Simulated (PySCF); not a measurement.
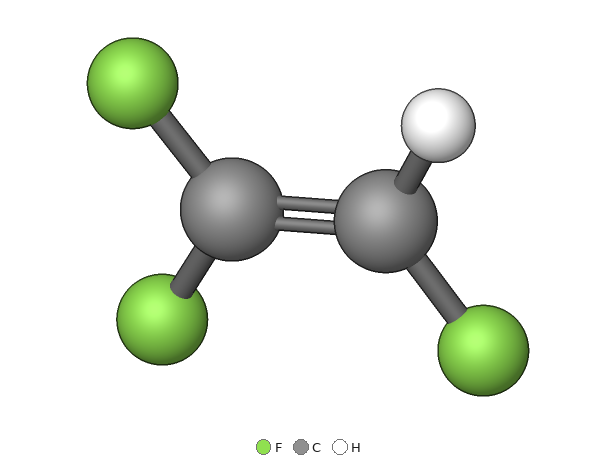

A ball-and-stick model of a molecule. Multiple sticks mark multiple bonds (one Kekulé form).

Which formula does it have?

C₂HF₃, 6 atoms: 2 carbon, 1 hydrogen and 3 fluorine.

How many bonds of each kind are drawn?

3 C–F, 1 C–C, 1 C–H.

How many atoms are distinct by symmetry?

6: 1 F, 1 C, 1 C, 1 F, 1 F, 1 H.

What is the point group of this geometry?

Cs.

Name functional groups in it.

Among them: alkene, C–F bond.

The parts below concern this one geometry. Atoms keep their numbers from picture to picture. The computed structure is the end point of a PBE0-D3(BJ)/def2-SVP optimisation. No frequency run is at hand to confirm it as a minimum.

**Geometry**

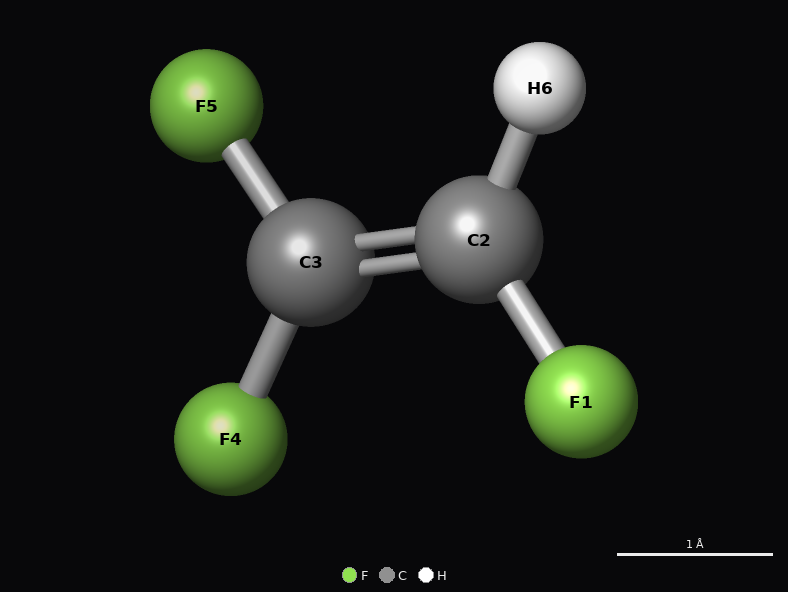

Atoms carry their numbers in the input. No frequency run is at hand to confirm it as a minimum.

How are the neighbours of atom 3 arranged?

C3 has 3 neighbours (C2 at 1.33, F4 at 1.31, F5 at 1.31 Å); the arrangement is trigonal planar.

Describe the coordination of atom 2.

C2 has 3 neighbours (F1 at 1.33, C3 at 1.33, H6 at 1.09 Å); the arrangement is trigonal planar.

What is the dihedral angle F1–C2–C3–F4?

0° in size, that is syn (eclipsed).

**Levels of theory compared**

No frequency run is at hand to confirm it as a minimum. Program: PySCF 2.14.0.

Tabulate HOMO–LUMO gap (eV) at these levels: B3LYP/def2-SVPD; BHandHLYP/def2-SVPD; CAM-B3LYP/def2-SVPD; HF/def2-SVPD; LDA/def2-SVPD; PBE/def2-SVPD; PBE0/IGLO-III; PBE0/aug-cc-pVDZ; PBE0/cc-pVDZ; PBE0/cc-pVTZ; PBE0/def2-SVPD; PBE0/pcSseg-0.

```
              level  HOMO–LUMO gap (eV)
    B3LYP/def2-SVPD                7.48
BHandHLYP/def2-SVPD                9.96
CAM-B3LYP/def2-SVPD               10.24
       HF/def2-SVPD               13.26
      LDA/def2-SVPD                5.51
      PBE/def2-SVPD                5.58
      PBE0/IGLO-III                8.00
   PBE0/aug-cc-pVDZ                7.54
       PBE0/cc-pVDZ                8.11
       PBE0/cc-pVTZ                8.10
     PBE0/def2-SVPD                8.01
      PBE0/pcSseg-0                8.00
```

**Dipole moment**

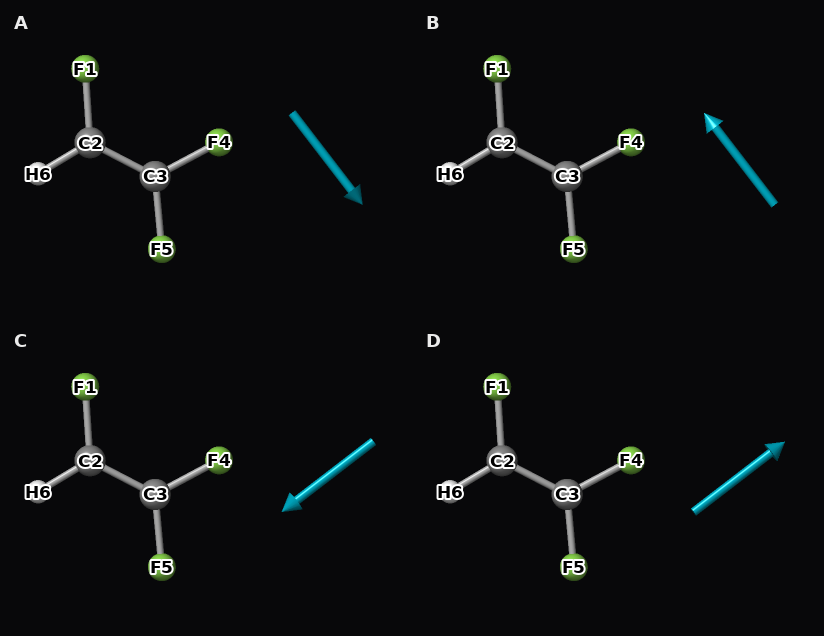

The same molecule four times, each with an arrow. No frequency run is at hand to confirm it as a minimum. Method: PBE0/def2-SVPD, gas phase (PySCF 2.14.0).

Which arrow points along the dipole moment, from the negative to the positive end?

C. The dipole moment is 1.25 D; it points from the side of F4 to the side of H6 (the outermost atoms at the two ends).

**Excitation**

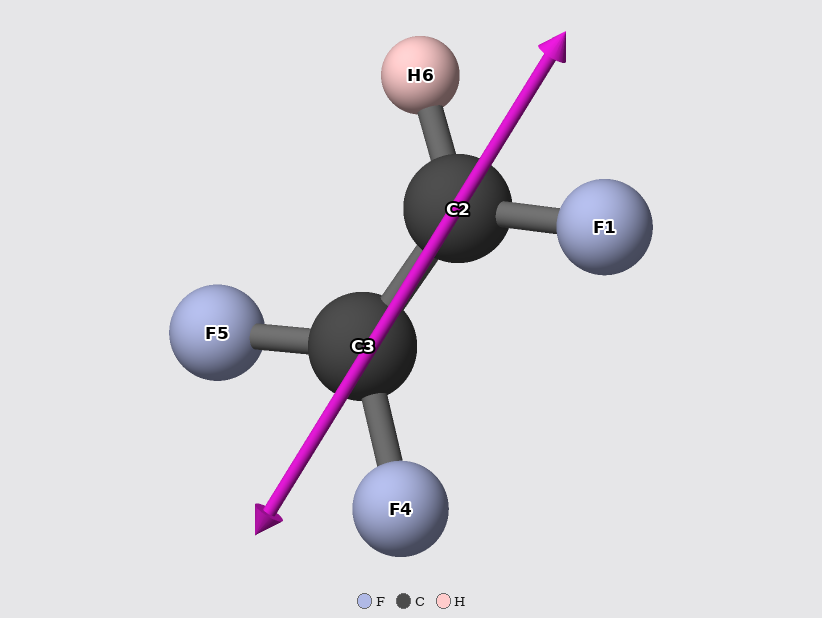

The double arrow shows the direction of the transition dipole to excited singlet state 3 (its length means nothing). No frequency run is at hand to confirm it as a minimum. Method: TDDFT HF/def2-SVPD, vertical, gas phase, core orbitals frozen in the response (PySCF 2.14.0).

How is the transition polarised?

In the molecular plane, nearly parallel to the C2–C3 bond.

Where does the transition lie, and how strong is it?

8.41 eV (147 nm), oscillator strength 0.45, mainly HOMO → LUMO+3 (weight 0.89); transition dipole 3.74 D.

Run times: 13 timed runs behind this (inputs of 6 atoms) needed 2.2 to 15 s of wall time each (median 12 s), on one thread of Arm Neoverse V1. Of these: PBE0/pcSseg-0 NMR shielding, 2.2 s; PBE0/cc-pVDZ NMR shielding, 3.4 s; PBE0/cc-pVTZ NMR shielding, 9.9 s; TDDFT B3LYP/def2-SVPD, 13 s; TDDFT PBE/def2-SVPD, 14 s; TDDFT BHandHLYP/def2-SVPD, 15 s. The times give a sense of scale, and aren't a controlled comparison. The hosts were shared with other jobs.
